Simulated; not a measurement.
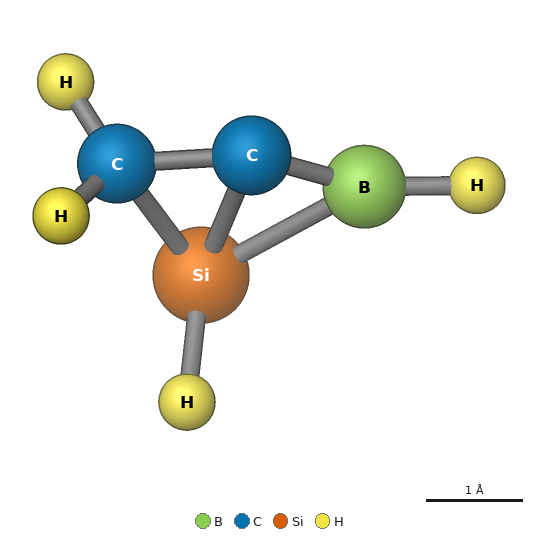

Distant atoms are faded towards the background colour. The species has charge −1 and is a spin singlet. The computed structure is the end point of a PBE0-D4/def2-TZVPD optimisation. No frequency run is at hand to confirm it as a minimum. Masses are those of the most abundant isotopes; constants are for the rigid equilibrium geometry.

Classify the rotor and give the rotational constants (GHz).

Answer. An asymmetric top (C1): A = 9.18, B = 8.55, C = 4.76 GHz. Ray's parameter κ is 0.71, nearer the oblate limit.

The PBE0-D4/def2-TZVPD run behind this (8 atoms in its input) took 20 s of wall time on 2 threads of Intel Xeon 6975P-C. The host was shared, and the program was a development build.
